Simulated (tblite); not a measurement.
# B2H6S2 ((H2B-mu-SH)2): GFN1-xTB

Aim: the vertical singlet–triplet gap of B2H6S2 ((H2B-mu-SH)2) at GFN1-xTB, from 2 runs. 

Program for the calculation: tblite 0.8.0.

16 further runs of the same task are left out: 16 set aside as unsound or not needed.

## Step 1: The system as given

B2H6S2 has 10 atoms, charge 0, and is taken as a singlet. Geometry: relaxed at GFN2-xTB.

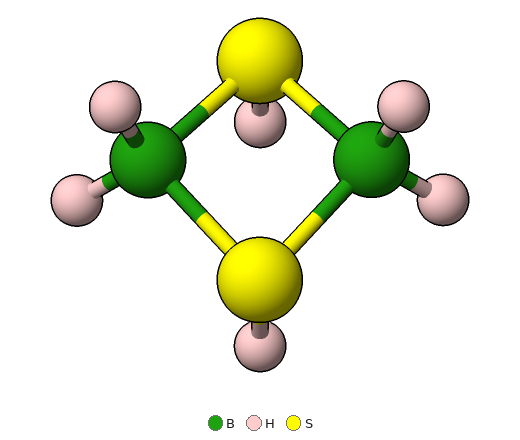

The structure, seen from a chosen angle (boron green, hydrogen pink, sulfur yellow).

## Step 2: Energy and forces at GFN1-xTB

The input, molecule.xyz:

```xyz
10
start geometry
B      1.244940     0.088590     0.390930
H      1.527180     0.316590     1.508260
H      2.118420    -0.061450    -0.379170
S     -0.016340     1.466710    -0.216370
B     -1.292350     0.031970     0.202610
H     -2.035280    -0.153740    -0.687370
H     -1.744630     0.244020     1.265920
S      0.004190    -1.435370     0.372250
H      0.086460     1.236390    -1.529660
H      0.107410    -1.733710    -0.927390
```

The input, calc.py:

```python
import json
import numpy as np
from tblite.interface import Calculator
from tblite.interface import symbols_to_numbers

symbols = list(map(str, np.loadtxt("molecule.xyz", skiprows=2, usecols=0, dtype=str, ndmin=1)))
numbers = np.array(symbols_to_numbers(symbols))
positions = np.loadtxt("molecule.xyz", skiprows=2, usecols=(1, 2, 3), ndmin=2) / 0.529177210903

calculator = Calculator("GFN1-xTB", numbers, positions, charge=0, uhf=0)
calculator.set("verbosity", 0)
calculator.set("accuracy", 0.1)
calculator.add("spin-polarization", 1.0)
sp = calculator.singlepoint()

print(f"Total energy: {sp.get('energy') * 27.211386:.8f} eV")
eps = np.atleast_2d(sp.get("orbital-energies")) * 27.211386
occ = np.atleast_2d(sp.get("orbital-occupations"))
filled = occ.sum(axis=0) if eps.shape[0] == 1 else occ[0]
homo = np.nonzero(filled > 0.5)[0].max()
print("  MO   occupation   energy/eV")
for i in range(max(0, homo - 4), min(eps.shape[1], homo + 5)):
    print(f"{i + 1:4d} {filled[i]:10.4f} {eps[0, i]:12.4f}")
mu = sp.get("dipole") * 2.541746
print(f"Dipole moment: {np.linalg.norm(mu):.4f} D, components " + " ".join(f"{c:.4f}" for c in mu))
q = sp.get("charges")
g = sp.get("gradient")
print("atom     charge      dE/dx        dE/dy        dE/dz   (Eh/bohr)")
for i, s in enumerate(symbols):
    print(f"{s:<2}{i + 1:<3} {q[i]:9.4f} {g[i, 0]:12.7f} {g[i, 1]:12.7f} {g[i, 2]:12.7f}")
print(f"gradient norm {np.linalg.norm(g):.6f} Eh/bohr")
out = {k: np.asarray(sp.get(k)).tolist() for k in ("energy", "gradient", "charges", "dipole", "orbital-energies", "orbital-occupations")}
out.update(symbols=symbols, positions=(positions * 0.529177210903).tolist())
json.dump(out, open("results.json", "w"))
```

The run is started by

```
$ python calc.py
```

The log of the run:

```text
Total energy: -366.39052445 eV
  MO   occupation   energy/eV
   8     1.0000     -13.1552
   9     1.0000     -12.2231
  10     1.0000     -11.9705
  11     1.0000     -11.8885
  12     1.0000     -11.6451
  13     0.0000      -5.3940
  14     0.0000      -4.8782
  15     0.0000      -4.5567
  16     0.0000      -3.8352
Dipole moment: 2.7715 D, components 0.2113 -0.5457 -2.7090
atom     charge      dE/dx        dE/dy        dE/dz   (Eh/bohr)
B 1      0.1521    0.0056928    0.0006498    0.0023166
H 2     -0.0894   -0.0018740   -0.0010283   -0.0048840
H 3     -0.1073   -0.0066437    0.0006474    0.0033945
S 4     -0.0932   -0.0002932    0.0062223    0.0038070
B 5      0.1522   -0.0062131    0.0002884    0.0014151
H 6     -0.1072    0.0060223    0.0009134    0.0042944
H 7     -0.0893    0.0026763   -0.0009173   -0.0044966
S 8     -0.0933   -0.0003063   -0.0043716    0.0060275
H 9      0.1378    0.0004730   -0.0016355   -0.0058212
H 10     0.1377    0.0004659   -0.0007686   -0.0060534
gradient norm 0.020742 Eh/bohr
```

Run time: 0.29 s. Hardware: 1 thread of Intel Xeon at 2.50GHz (Skylake/Cascade Lake), shared host.

## Step 3: The triplet, same level

The input, run.py:

```python
"""GFN1-xTB energy and gradient with ASE"""
import json
import numpy as np
from ase import Atoms
from ase.units import Bohr
from tblite.ase import TBLite
from ase.units import kJ, mol as mol_
from ase.units import Debye

atoms = Atoms(["B", "H", "H", "S", "B", "H", "H", "S", "H", "H"], positions=Bohr * np.array([
    [2.352596, 0.167411, 0.738751],
    [2.885952, 0.598268, 2.850198],
    [4.003234, -0.116124, -0.716527],
    [-0.030878, 2.771680, -0.408880],
    [-2.442188, 0.060415, 0.382877],
    [-3.846122, -0.290526, -1.298941],
    [-3.296873, 0.461131, 2.392242],
    [0.007918, -2.712456, 0.703451],
    [0.163386, 2.336438, -2.890638],
    [0.202975, -3.276237, -1.752513],
]))
start = atoms.get_positions()

atoms.calc = TBLite(
    method="GFN1-xTB",
    multiplicity=3,
    accuracy=0.1,
    spin_polarization=1.0,
    verbosity=0,
)
print(f"E: {atoms.get_potential_energy() / (kJ / mol_):.6f} kJ/mol")
print(f"Dipole: {np.linalg.norm(atoms.get_dipole_moment()) / Debye:.4f} D")
for a, q in zip(atoms, atoms.get_charges()):
    print(f"{a.symbol}{a.index + 1} {q:+.4f}")
print("Forces (eV/angstrom):")
for a, F in zip(atoms, atoms.get_forces()):
    print(f"{a.symbol:<2} {F[0]:11.6f} {F[1]:11.6f} {F[2]:11.6f}")
json.dump(dict(energy=atoms.get_potential_energy(), forces=atoms.get_forces().tolist(), dipole=atoms.get_dipole_moment().tolist(), charges=atoms.get_charges().tolist(),
               symbols=atoms.get_chemical_symbols(), start=start.tolist(), final=atoms.positions.tolist()), open("results.json", "w"))
```

The run is started by

```
$ python run.py
```

The log of the run:

```text
E: -34763.414793 kJ/mol
Dipole: 2.7531 D
B1 +0.0899
H2 -0.0807
H3 -0.0631
S4 -0.0724
B5 +0.0898
H6 -0.0632
H7 -0.0805
S8 -0.0724
H9 +0.1263
H10 +0.1262
Forces (eV/angstrom):
B    -0.407742    0.034191    0.157753
H     0.066629    0.084945    0.413214
H     0.345689   -0.103720   -0.517556
S     0.020311    1.217902   -0.585573
B     0.383307    0.038849    0.215061
H    -0.261745   -0.114700   -0.560196
H    -0.132026    0.080763    0.396235
S     0.031886   -1.349842   -0.069983
H    -0.023094    0.077010    0.269809
H    -0.023216    0.034601    0.281237
```

Run time: 0.28 s. Hardware: 1 thread of Intel Xeon at 2.50GHz (Skylake/Cascade Lake), shared host.

## Step 4: Summary of results

At GFN1-xTB:

| quantity | value |
| --- | --- |
| singlet: total energy | -13.46460 Eh |
| singlet: dipole moment | 2.77 D |
| singlet: HOMO energy | -11.65 eV |
| singlet: LUMO energy | -5.39 eV |
| singlet: HOMO–LUMO gap | 6.25 eV |
| singlet: largest force on an atom | 0.385 eV/Å |
| triplet: total energy | -13.24069 Eh |
| triplet: dipole moment | 2.75 D |
| triplet: largest force on an atom | 1.352 eV/Å |
| vertical energy of the triplet above the singlet | 6.093 eV |

In words: At this shape the triplet lies 6.09 eV (141 kcal/mol) above the singlet. The largest force (singlet) is 0.39 eV/Å: the shape isn't a stationary point for this species at this level. Mulliken charges (triplet) run from -0.08 on H2 to +0.13 on H9.
